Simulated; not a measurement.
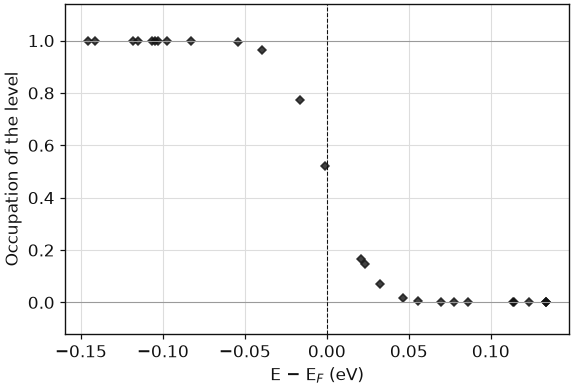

Occupations of the one-electron levels of the k mesh against their energy, from a run on Tb₃Al₂Si₂, space group Immm (No. 71), 7 atoms in the cell, with the program.

Name the smearing function and its width.

Answer. Gaussian smearing with a width of 0.031 eV. The occupations stay between 0 and 1 and die off fast, as an error function; the slope at the Fermi level is 1/(√π × width).

The run behind this (7 atoms in its input) took 5.8 min of wall time on one thread (processor not recorded). The program was a development build.
